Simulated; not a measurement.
```sh
dft run in.yaml --threads 2 --pin off --events-out ev --progress --plain --max-ram 4352MiB
```

```yaml
crystal:
  periodic: [false, false, false]
  atoms:
    - {symbol: C, position_ang: [-0.431252, 0.818782, -0.230377]}
    - {symbol: Si, position_ang: [0.345785, -0.798130, 0.277121]}
    - {symbol: Si, position_ang: [-0.250977, -2.359265, 1.716250]}
    - {symbol: Cl, position_ang: [2.101648, -1.098415, -0.764123]}
    - {symbol: H, position_ang: [-0.651960, 0.813348, -1.300302]}
    - {symbol: H, position_ang: [-1.361174, 0.975679, 0.320628]}
    - {symbol: H, position_ang: [0.247921, 1.648010, -0.019209]}
basis:
  gaussian: {orbitals: def2-TZVPP}
hamiltonian: {xc: {name: wB97M-V}}
```

What structure does this define?

It has 7 atoms: 1 carbon, 3 hydrogen, 1 chlorine and 2 silicon (CH3ClSi2). This geometry has Cs symmetry. Coordination: 1 C tetrahedral; 1 Si trigonal planar.

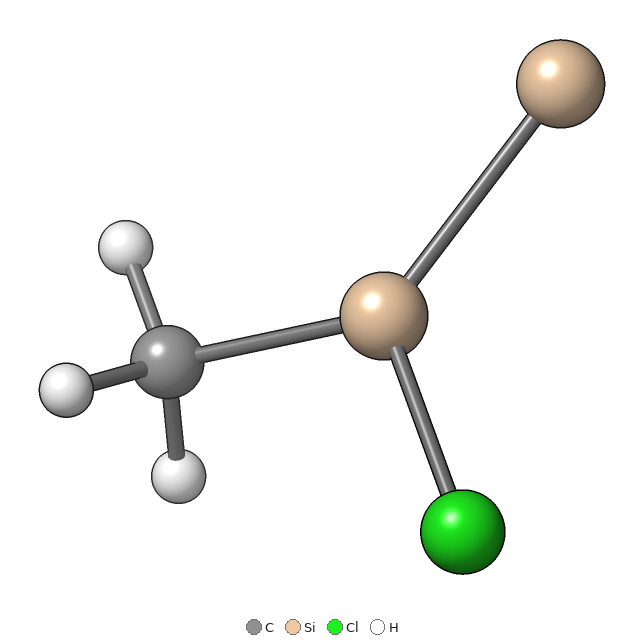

The wB97M-V/def2-TZVPP run behind this (7 atoms in its input) took 14 s (wall time) on 2 threads of AMD EPYC 7B13. The host was shared with other jobs. The program was a development build.
